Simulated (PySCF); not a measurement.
# C₆H₉NO: runs on many settings, part 2 of 2

PySCF 2.14.0. Atoms count from 0. The steps go on from the part before.

### Step 6. Spin-spin couplings: revPBE/3-21G

Job settings and geometry (Å):

```
{"job": {"kind": "j", "xc": "revPBE", "basis": "3-21G", "scf": {"aux": "def2-qzvpp-jkfit", "conv": 1e-07}}, "charge": 0, "multiplicity": 1}
C     -1.722496    -0.961481     0.658444
C     -0.958038    -0.229394    -0.433668
C     -1.022402     1.315891    -0.420559
C      0.509049     1.382312    -0.271504
C      0.527771    -0.121200    -0.225265
N      1.395592    -0.991547    -0.020405
C      2.723448    -1.066922     0.167337
O      3.568774    -1.098096    -0.688903
H     -1.466424    -2.017592     0.648111
H     -2.793770    -0.858243     0.501352
H     -1.471971    -0.554568     1.635517
H     -1.199866    -0.665441    -1.405198
H     -1.562368     1.716196     0.433939
H     -1.411783     1.763665    -1.331008
H      1.044016     1.791075    -1.127314
H      0.881437     1.865241     0.630878
H      2.952033    -1.257866     1.238336
```

With the program's defaults for keys left out, this is: revPBE/3-21G indirect spin-spin coupling, non-relativistic, gas phase.

The log of the run:

```text
final grid: 137800 points
cycle   1  E = -361.6952392805  dE =  1.006e+00  |g| = 9.043e-01  |ddm| = 4.312e+00
cycle   2  E = -358.8487560863  dE =  2.846e+00  |g| = 2.913e+00  |ddm| = 3.867e+00
cycle   3  E = -361.5870073091  dE = -2.738e+00  |g| = 1.018e+00  |ddm| = 3.867e+00
cycle   4  E = -361.8569811876  dE = -2.700e-01  |g| = 2.271e-01  |ddm| = 1.036e+00
cycle   5  E = -361.8484405838  dE =  8.541e-03  |g| = 3.150e-01  |ddm| = 5.110e-01
cycle   6  E = -361.8704365808  dE = -2.200e-02  |g| = 6.470e-02  |ddm| = 3.442e-01
cycle   7  E = -361.8714432315  dE = -1.007e-03  |g| = 2.168e-02  |ddm| = 9.140e-02
cycle   8  E = -361.8715467158  dE = -1.035e-04  |g| = 4.937e-03  |ddm| = 2.129e-02
cycle   9  E = -361.8715524111  dE = -5.695e-06  |g| = 1.864e-03  |ddm| = 9.238e-03
cycle  10  E = -361.8715532788  dE = -8.678e-07  |g| = 3.287e-04  |ddm| = 2.726e-03
cycle  11  E = -361.8715533051  dE = -2.623e-08  |g| = 1.348e-04  |ddm| = 5.247e-04
converged SCF energy = -361.8715533051

Indirect spin-spin couplings (Hz)
  i      j    bonds     total        FC       PSO       DSO        SD
  0 C    1 C    1     27.966    27.939    -0.205     0.231         -
  0 C    2 C    2     -1.062    -0.992    -0.074     0.004         -
  0 C    3 C    3      1.585     1.603     0.032    -0.050         -
  0 C    4 C    2     -2.875    -2.770    -0.145     0.040         -
  0 C    5 N    3     -0.599    -0.651     0.044    -0.004     0.012
  0 C    6 C    4     -0.514    -0.485     0.003    -0.033         -
  0 C    8 H    1     98.600    96.852     0.982     0.766         -
  0 C    9 H    1     98.076    96.286     1.035     0.755         -
  0 C   10 H    1     98.781    96.982     0.995     0.804         -
  0 C   11 H    2     -4.337    -4.352     0.128    -0.113         -
  0 C   12 H    3      4.716     4.604    -0.019     0.131         -
  0 C   13 H    3      1.938     2.109     0.137    -0.308         -
  0 C   14 H    4     -1.687    -1.489     0.186    -0.383         -
  0 C   15 H    4      0.311     0.417     0.063    -0.169         -
  0 C   16 H    5      0.670     0.716     0.026    -0.072         -
  1 C    2 C    1     27.209    26.377     0.580     0.252         -
  1 C    3 C    2      3.523     3.629    -0.160     0.054         -
  1 C    4 C    1     34.410    34.726    -0.635     0.319         -
  1 C    5 N    2     -3.656    -3.895     0.289     0.003    -0.053
  1 C    6 C    3      4.047     4.158    -0.052    -0.059         -
  1 C    7 O    4     -0.244    -0.347     0.075     0.028         -
  1 C    8 H    2     -3.444    -3.520     0.099    -0.023         -
  1 C    9 H    2     -3.264    -3.323     0.097    -0.039         -
  1 C   10 H    2     -3.160    -3.143     0.007    -0.024         -
  1 C   11 H    1    105.310   103.344     0.748     1.218         -
  1 C   12 H    2     -3.139    -3.305     0.229    -0.062         -
  1 C   13 H    2     -2.843    -2.931     0.178    -0.090         -
  1 C   14 H    3      1.640     1.891     0.030    -0.281         -
  1 C   15 H    3      2.952     3.249     0.034    -0.331         -
  2 C    3 C    1     26.748    25.911     0.609     0.227         -
  2 C    4 C    2     -3.865    -3.845    -0.115     0.094         -
  2 C    5 N    3     -1.854    -1.987     0.084     0.033     0.016
  2 C    8 H    3      8.075     8.308     0.165    -0.398         -
  2 C    9 H    3      2.059     2.074    -0.002    -0.014         -
  2 C   10 H    3      1.711     1.672    -0.029     0.068         -
  2 C   11 H    2     -3.067    -3.191     0.227    -0.104         -
  2 C   12 H    1    105.418   103.645     0.793     0.980         -
  2 C   13 H    1    104.245   102.488     0.812     0.945         -
  2 C   14 H    2     -3.476    -3.561     0.250    -0.164         -
  2 C   15 H    2     -3.131    -3.198     0.237    -0.170         -
  2 C   16 H    5      0.279     0.405     0.096    -0.222         -
  3 C    4 C    1     24.563    24.946    -0.678     0.295         -
  3 C    5 N    2      2.131     1.741     0.432     0.014    -0.056
  3 C    6 C    3      2.119     2.182    -0.068     0.005         -
  3 C    7 O    4     -0.393    -0.445     0.041     0.010         -
  3 C    8 H    4     -0.437    -0.275     0.155    -0.317         -
  3 C    9 H    4     -0.309    -0.160     0.165    -0.313         -
  3 C   10 H    4     -0.264    -0.240    -0.008    -0.017         -
  3 C   11 H    3      1.637     1.857     0.068    -0.288         -
  3 C   12 H    2     -3.189    -3.262     0.203    -0.130         -
  3 C   13 H    2     -3.076    -3.133     0.217    -0.160         -
  3 C   14 H    1    104.585   102.733     0.860     0.992         -
  3 C   15 H    1    103.473   101.595     0.882     0.996         -
  3 C   16 H    4     -0.904    -0.795     0.017    -0.126         -
  4 C    5 N    1    -11.973   -15.462     4.658    -0.128    -1.041
  4 C    6 C    2     -1.117    -0.719    -0.338    -0.061         -
  4 C    7 O    3     -0.434    -0.519     0.051     0.034         -
  4 C    8 H    3      2.579     2.607    -0.109     0.082         -
  4 C    9 H    3      7.615     7.775     0.171    -0.331         -
  4 C   10 H    3      1.507     1.320    -0.020     0.207         -
  4 C   11 H    2     -5.773    -5.997     0.139     0.086         -
  4 C   12 H    3      2.432     2.685    -0.048    -0.204         -
  4 C   13 H    3      4.133     4.423    -0.026    -0.263         -
  4 C   14 H    2     -5.323    -5.446     0.088     0.036         -
  4 C   15 H    2     -5.318    -5.395     0.063     0.014         -
  4 C   16 H    3      4.463     4.734     0.044    -0.315         -
  5 N    6 C    1     -5.323    -7.276     2.022    -0.133     0.065
  5 N    7 O    2     -0.614     1.399    -2.428    -0.014     0.429
  5 N   11 H    3     -1.329    -1.406     0.061     0.036    -0.020
  5 N   13 H    4     -0.186    -0.393     0.040     0.146     0.022
  5 N   14 H    3     -1.644    -1.800     0.113     0.063    -0.020
  5 N   15 H    3     -1.776    -1.934     0.121     0.047    -0.011
  5 N   16 H    2    -10.487   -10.916     0.397     0.030     0.002
  6 C    7 O    1     27.511    17.676     9.957    -0.122         -
  6 C   11 H    4     -0.998    -0.808     0.029    -0.219         -
  6 C   14 H    4     -0.941    -0.885    -0.066     0.010         -
  6 C   15 H    4     -0.455    -0.477    -0.053     0.075         -
  6 C   16 H    1    126.773   125.503    -0.006     1.276         -
  7 O   16 H    2     -2.735    -4.945     1.870     0.340         -
  8 H    9 H    2    -13.390   -12.054     1.081    -2.417         -
  8 H   10 H    2    -13.217   -11.929     0.951    -2.238         -
  8 H   11 H    3      2.627     2.747     0.041    -0.160         -
  8 H   12 H    4     -0.963    -0.107     0.620    -1.477         -
  8 H   13 H    4     -0.740     0.147     0.723    -1.610         -
  8 H   14 H    5     -0.678     0.090     0.633    -1.402         -
  8 H   15 H    5     -0.659    -0.032     0.458    -1.085         -
  9 H   10 H    2    -12.786   -11.457     0.985    -2.314         -
  9 H   11 H    3      3.318     3.524     0.082    -0.288         -
  9 H   13 H    4     -0.527    -0.207     0.164    -0.484         -
  9 H   14 H    5     -0.879    -0.140     0.647    -1.386         -
  9 H   15 H    5     -0.417     0.195     0.479    -1.090         -
  9 H   16 H    6     -0.170     0.296     0.331    -0.796         -
 10 H   11 H    3      7.664     9.220     1.089    -2.645         -
 10 H   12 H    4      0.425    -0.275    -0.670     1.369         -
 10 H   13 H    4     -1.049    -0.220     0.618    -1.447         -
 10 H   14 H    5     -0.486     0.249     0.601    -1.336         -
 11 H   12 H    3      2.901     4.165     0.923    -2.188         -
 11 H   13 H    3      7.174     7.034    -0.196     0.335         -
 11 H   14 H    4      0.885     1.352     0.266    -0.734         -
 11 H   15 H    4     -4.295    -3.035     0.946    -2.205         -
 11 H   16 H    5      0.780     1.477     0.433    -1.131         -
 12 H   13 H    2    -12.382   -11.265     1.007    -2.124         -
 12 H   14 H    3      3.422     4.742     0.872    -2.192         -
 12 H   15 H    3      7.694     7.657    -0.188     0.225         -
 12 H   16 H    6     -0.473    -0.098     0.255    -0.630         -
 13 H   14 H    3      7.874     7.868    -0.134     0.140         -
 13 H   15 H    3      2.653     3.914     0.819    -2.081         -
 13 H   16 H    6     -0.610     0.011     0.441    -1.063         -
 14 H   15 H    2    -16.768   -15.883     1.095    -1.980         -
 14 H   16 H    5      1.726     2.294     0.306    -0.875         -
 15 H   16 H    5      0.934     0.934    -0.116     0.115         -
```

Wall time 13 s (1 thread of Arm Neoverse V1, shared host).

This basis has no tight s functions, so the Fermi-contact terms are rough.

Beyond four bonds or across contacts, the largest of 1 Hz or more: H14–H16 1.7 Hz.

A choice of the couplings up to four bonds, sorted by the number of bonds, with means over like pairs; isotopes 13C, 1H, 15N, 17O:

```tsv
pair	bonds	J (Hz)	Fermi contact (Hz)	dihedral (°)
C6–H16	1	126.8	125.5	–
C2–H12	1	105.4	103.6	–
C1–H11	1	105.3	103.3	–
C3–H14	1	104.6	102.7	–
C2–H13	1	104.2	102.5	–
C3–H15	1	103.5	101.6	–
C0–H8	1	98.5	96.7	–
C1–C4	1	34.4	34.7	–
C0–C1	1	28.0	27.9	–
H14–H15	2	-16.8	-15.9	–
H8–H9	2	-13.1	-11.8	–
H12–H13	2	-12.4	-11.3	–
N5–H16	2	-10.5	-10.9	–
C4–H11	2	-5.8	-6.0	–
C4–H14	2	-5.3	-5.4	–
C4–H15	2	-5.3	-5.4	–
C0–H11	2	-4.3	-4.4	–
C2–C4	2	-3.9	-3.8	–
H13–H14	3	7.9	7.9	-5
H12–H15	3	7.7	7.7	-3
H11–H13	3	7.2	7.0	7
C0–H12	3	4.7	4.6	4
H8–H11	3	4.5	5.2	–
C4–H16	3	4.5	4.7	105
C4–H13	3	4.1	4.4	–
C1–C6	3	4.0	4.2	179
C2–H8	3	3.9	4.0	–
H11–H15	4	-4.3	-3.0	–
C0–H14	4	-1.7	-1.5	–
```

Means hide unlike values in this fixed geometry: H8–H11 from 2.6 to 7.7 Hz; C2–H8 from 1.7 to 8.1 Hz. They hold only if the pairs exchange fast.

The spin-dipole term was solved for some atoms only; pairs without it lack that part.

The response was solved for the nuclei of C, H, N alone, so couplings that need other nuclei can be missing.

Quadrupole couplings from the field gradients of the same density:

```tsv
atom	isotope	eQq/h (MHz)	η
O7	17O	9.390	0.18
N5	14N	-3.179	0.04
```

Joined with the shifts from before (PBE0/pcSseg-1, scaled to CDCl3), the couplings predict the line list below for 300 MHz.

1H NMR δ 8.83 (d, J = 1.7 Hz, 1H), 3.14 (m, 1H), 3.10 (m, 1H), 2.74 (m, 1H), 2.21 (m, 1H), 1.57 (m, 1H), 1.31 (d, J = 4.5 Hz, 3H).

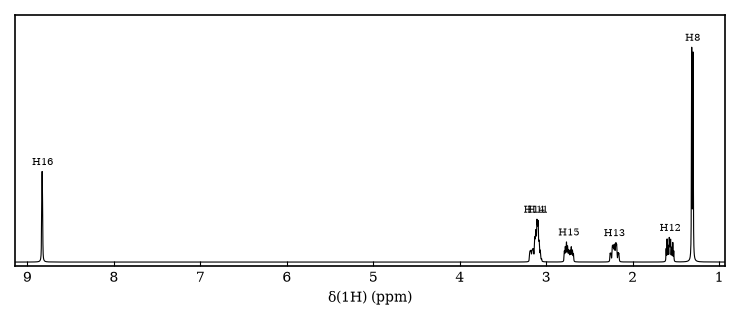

Simulated proton spectrum at 300 MHz, by exact diagonalisation of each spin system; lines 1.2 Hz wide, exchangeable protons uncoupled.

### Step 7. Run by run: NMR shifts

Shifts (ppm) of some atoms, chosen among heavy atoms and hydrogens apart, with basis size and wall time:

```tsv
run	C4	C6	C1	H16	H14	N5	O7	functions	time
PBE0/pcSseg-1	175.6	165.0	48.0	9.25	3.22	384.8	491.6	181	28 s
BP86/pcSseg-1	173.4	160.9	50.2	9.41	3.30	383.4	480.5	181	38 s
PBE0/def2-SVP	167.3	155.3	43.0	8.92	2.90	357.3	459.5	157	19 s
```

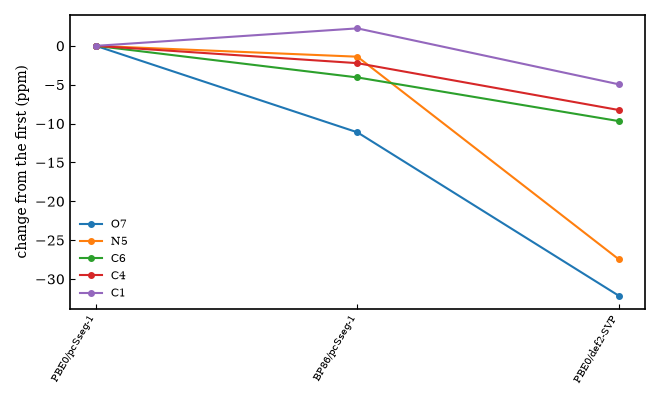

How five of the tabulated atoms move from run to run.

### Step 8. Results

What follows sums up all 2 parts.

```
                                                              quantity                                         value
                                13C shifts against TMS (PBE0/pcSseg-1)      175.6, 165.0, 48.0, 36.4, 21.8, 19.6 ppm
1H shifts against TMS (PBE0/pcSseg-1, means over atoms taken as alike)  9.25, 3.22, 3.18, 2.79, 2.24, 1.55, 1.28 ppm
                                15N shifts against NH3 (PBE0/pcSseg-1)                                     384.8 ppm
                                17O shifts against H2O (PBE0/pcSseg-1)                                     491.6 ppm
                                       lowest singlet (PBE0/def2-SVPD)                   4.54 eV (273 nm), f = 0.003
                              brightest single state of those computed                   state 4, 6.75 eV, f = 0.115
                                                        lowest triplet                                       4.08 eV
                          largest coupling of the table (revPBE/3-21G)                      1J(C,H) C6–H16, 126.8 Hz
                                              range of the shift of O7                            459.5 to 491.6 ppm
```

**Reading.** Single values in the summary come from the first sound run of each kind (PBE0/pcSseg-1; PBE0/def2-SVPD; revPBE/3-21G), which need not be the best level. At PBE0/pcSseg-1: The widest tensor belongs to O7: span 904 ppm, with a paramagnetic part of -551 ppm. The lowest singlet, at 4.54 eV, is HOMO→LUMO 0.91 and is weak; of the 6 states computed, the strongest absorption comes from state 4 at 6.75 eV. The lowest triplet lies 0.47 eV below the lowest singlet (triplets in Tamm-Dancoff, singlets in full TDDFT). The basis of revPBE/3-21G has no polarisation functions, so its couplings are far from converged. Of the pairs tabulated at revPBE/3-21G, C6–H16 couples most strongly (126.8 Hz; Fermi contact 125.5 Hz). Couplings across rotatable bonds belong to this one conformer; where others are populated, the observed values are averages. In ppm, O7 moves most: its shift spreads over 32.2 ppm, from 459.5 (PBE0/def2-SVP) to 491.6 (PBE0/pcSseg-1). Couplings from bases without tight functions are rough.
